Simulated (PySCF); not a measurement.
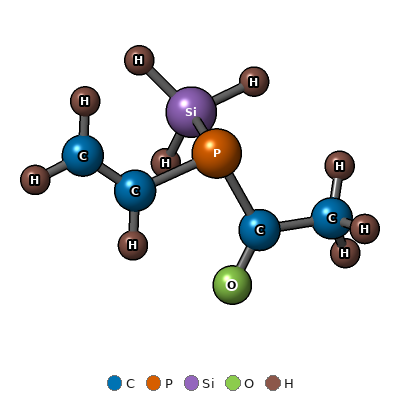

Structure of C₄H₉OPSi, SMILES C=CP([SiH3])C(C)=O.

Vertical TDDFT excitations, PBE0/def2-SVPD in PySCF 2.14.0, at a GFN2-xTB geometry (no frequency check), gas phase.

Question: Where does it absorb, and how strongly?

Answer: The lowest singlet lies at 3.93 eV (316 nm, f = 0.004); the brightest of the first 6 is S4 at 5.75 eV (216 nm), f = 0.082, mainly HOMO−1 → LUMO+1 (82 %). No singlet lies below 3.1 eV (beyond 400 nm), so at this level no vertical transition falls in the visible.


| state | E (eV) | λ (nm) | f | main character |
| --- | --- | --- | --- | --- |
| S1 | 3.93 | 316 | 0.004 | HOMO → LUMO (59 %) |
| S2 | 4.87 | 255 | 0.070 | HOMO−1 → LUMO (51 %) |
| S3 | 5.17 | 240 | 0.035 | HOMO → LUMO+1 (89 %) |
| S4 | 5.75 | 216 | 0.082 | HOMO−1 → LUMO+1 (82 %) |
| S5 | 5.96 | 208 | 0.034 | HOMO → LUMO+2 (76 %) |
| S6 | 6.06 | 205 | 0.031 | HOMO → LUMO+3 (48 %) |

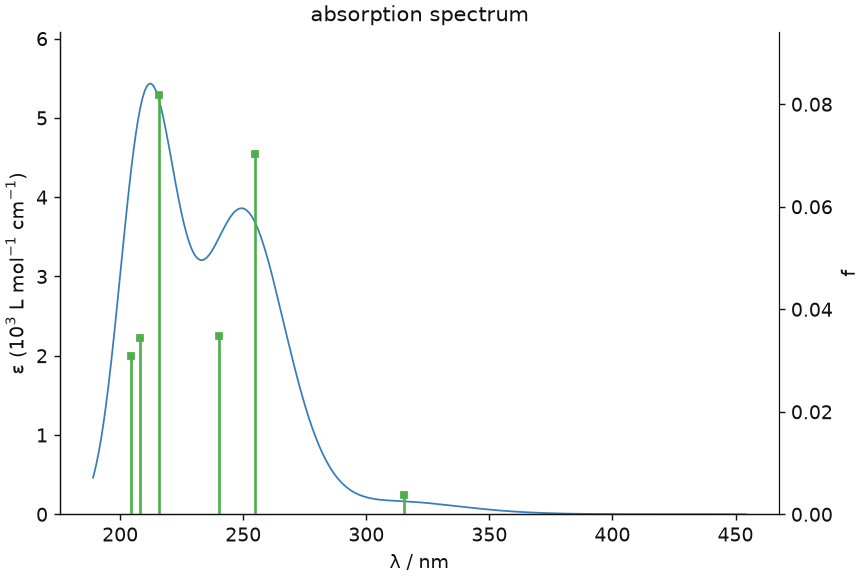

The lowest 6 singlet states are shown; each is broadened by a Gaussian of 1/e half-width 0.40 eV. Sticks give oscillator strengths (right axis).

Known limits of this run: the tight-binding geometry is rougher than a DFT one and adds to the error; one conformer of a flexible molecule; core orbitals are frozen in the response.

Cost: a run of the TDDFT PBE0/def2-SVPD calculation behind this (16 atoms in its input) took 44 s on one thread of Intel Xeon Platinum 8488C, with a peak memory of 0.91 GiB. The host was shared with other jobs.
